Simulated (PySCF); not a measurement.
Run report: C₄H₁₂S₄Si, NMR shielding calculation

C₄H₁₂S₄Si (Si(SMe)4), computed with GIAO B97-2/6-31G* NMR shielding, non-relativistic, gas phase (PySCF 2.14.0).

The geometry comes from this level: GFN2-xTB. Figures and captions count atoms from 1; the log counts them from 0 in places.

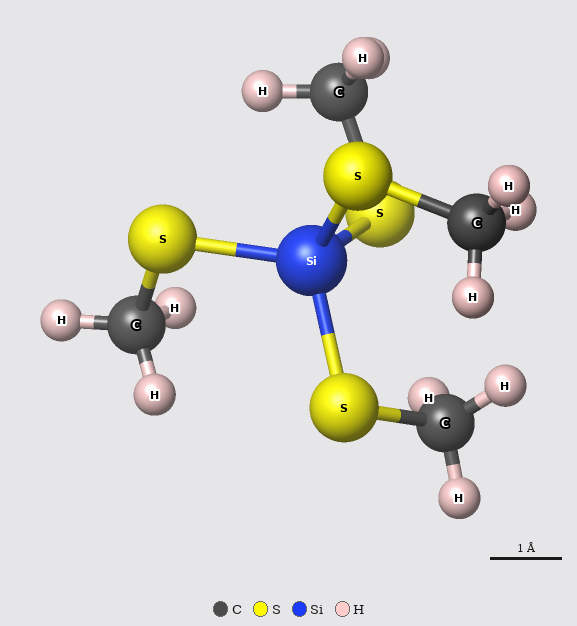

Figure 1. The input geometry (ball-and-stick view, seen at a tilt). Bond lengths as drawn: C–H 1.08 to 1.09 Å, C–S 1.82 Å and S–Si 2.15 to 2.17 Å.

Summary

```tsv
quantity	value
outcome	converged
total energy	−2041.997063 hartree
HOMO	−6.45 eV
LUMO	−0.19 eV
dipole moment	2.63 D
isotropic shielding, C	180.9 to 182.4 ppm
isotropic shielding, S	648.7 to 678.2 ppm
isotropic shielding, Si	317.5 ppm
isotropic shielding, H	30.1 to 30.7 ppm
hardware	1 CPU thread, shared host
wall time	39 s
peak memory	0.97 GiB
```

The input
```
{"job": {"xc": "B97-2", "basis": "6-31G*", "kind": "nmr", "pop": false}, "charge": 0, "multiplicity": 1}
C     -1.134949     0.623417     2.466414
S      0.073326    -0.381360     1.554627
Si    -0.223544     0.496735    -0.409259
S      0.132058     2.612646    -0.335514
C      1.927416     2.583758    -0.025344
S      1.150363    -0.470289    -1.767435
C      1.608908    -1.982311    -0.863385
S     -2.283110     0.264985    -0.996378
C     -2.265837    -1.525414    -1.336223
H     -0.856640     1.670992     2.404143
H     -2.123915     0.469647     2.045506
H     -1.103699     0.283167     3.495833
H      2.132143     2.058187     0.902398
H      2.427493     2.101713    -0.859193
H      2.241171     3.618769     0.054052
H      0.754528    -2.647208    -0.796067
H      2.399070    -2.447047    -1.443650
H      1.968767    -1.723486     0.126338
H     -2.010410    -2.068235    -0.430940
H     -3.267814    -1.787664    -1.657186
H     -1.554246    -1.734059    -2.129206
```

The first line tells a small driver script what to run in PySCF; the rest is the geometry in Å.

Launch command:
```bash
OMP_NUM_THREADS=1 python <driver script> task.json out
```

Output
```
coarse grid: 19904 points
cycle   1  E = -2042.0646969820  dE =  6.648e-01  |g| = 4.204e-01  |ddm| = 4.476e+00
cycle   2  E = -2042.0526986013  dE =  1.200e-02  |g| = 4.745e-01  |ddm| = 1.354e+00
cycle   3  E = -2042.1187220320  dE = -6.602e-02  |g| = 9.364e-02  |ddm| = 8.234e-01
cycle   4  E = -2042.1216121846  dE = -2.890e-03  |g| = 1.378e-02  |ddm| = 1.848e-01
cycle   5  E = -2042.1216711125  dE = -5.893e-05  |g| = 3.505e-03  |ddm| = 2.725e-02
cycle   6  E = -2042.1216742816  dE = -3.169e-06  |g| = 1.293e-03  |ddm| = 6.189e-03
final grid: 168208 points
cycle   7  E = -2041.9970565428  dE = -3.746e-05  |g| = 4.597e-03  |ddm| = 3.706e-02
cycle   8  E = -2041.9970529581  dE =  3.585e-06  |g| = 5.895e-03  |ddm| = 1.133e-02
cycle   9  E = -2041.9970626002  dE = -9.642e-06  |g| = 4.165e-04  |ddm| = 6.740e-03
cycle  10  E = -2041.9970626472  dE = -4.704e-08  |g| = 1.755e-04  |ddm| = 9.539e-04
cycle  11  E = -2041.9970626566  dE = -9.376e-09  |g| = 5.454e-05  |ddm| = 3.838e-04
cycle  12  E = -2041.9970626575  dE = -9.177e-10  |g| = 9.190e-06  |ddm| = 1.004e-04
```

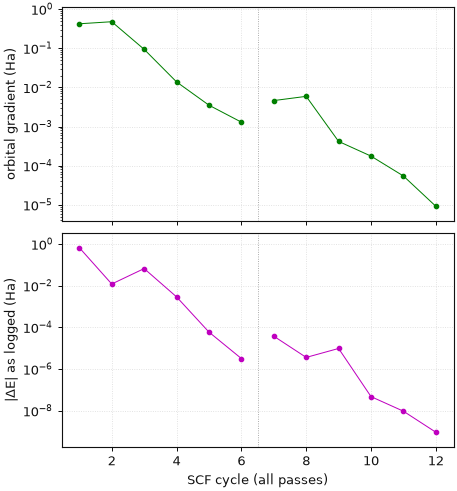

Figure 2. Convergence of the self-consistent field: orbital gradient and size of the energy change against the SCF cycle. The dotted line marks the change from a coarse to the final integration grid. The first 6 cycles use a coarse grid, the final grid takes over at cycle 7, and the field converges after 12 cycles in all.

```
converged SCF energy = -2041.9970626575

GIAO shielding tensors (ppm)
atom      isotropic    diamagn.    paramagn.     s11        s22        s33       span
  0 C      182.407     253.208     -70.801    171.733    175.262    200.226     28.493
  1 S      676.991    1059.798    -382.808    584.775    618.418    827.778    243.003
  2 Si     317.530     878.102    -560.573    247.249    341.524    363.816    116.567
  3 S      673.653    1057.518    -383.864    574.021    625.244    821.694    247.673
  4 C      181.445     253.138     -71.693    170.969    175.254    198.112     27.143
  5 S      678.228    1058.652    -380.424    569.342    695.762    769.579    200.236
  6 C      180.947     254.182     -73.235    170.825    175.831    196.185     25.359
  7 S      648.740    1057.487    -408.747    554.888    606.562    784.769    229.881
  8 C      182.349     253.682     -71.333    171.914    175.349    199.783     27.869
  9 H       30.329      30.772      -0.442     23.860     30.361     36.768     12.908
 10 H       30.347      30.791      -0.444     23.983     30.340     36.719     12.736
 11 H       30.690      30.238       0.452     24.892     27.250     39.928     15.036
 12 H       30.442      31.124      -0.682     24.629     30.479     36.218     11.589
 13 H       30.105      30.596      -0.491     23.789     30.264     36.262     12.473
 14 H       30.728      29.487       1.241     24.911     27.239     40.034     15.123
 15 H       30.641      32.108      -1.467     24.891     30.064     36.968     12.077
 16 H       30.709      30.214       0.495     25.040     27.242     39.844     14.805
 17 H       30.582      32.239      -1.657     24.159     31.624     35.961     11.802
 18 H       30.544      31.762      -1.217     25.197     30.160     36.276     11.079
 19 H       30.653      29.693       0.960     24.817     27.260     39.881     15.064
 20 H       30.209      31.070      -0.861     24.416     30.152     36.059     11.643
```

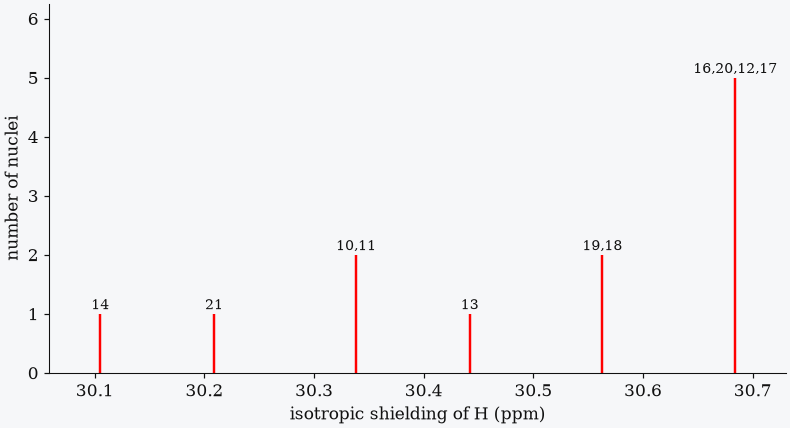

Figure 3. Isotropic shieldings of the hydrogen nuclei in this fixed geometry, labelled by atom number; shielding grows to the right, so chemical shift grows to the left. The least shielded is H14 (30.1 ppm), the most shielded H15 (30.7 ppm).

Hardware used: one thread of Arm Neoverse V2. The machine was shared with other jobs.
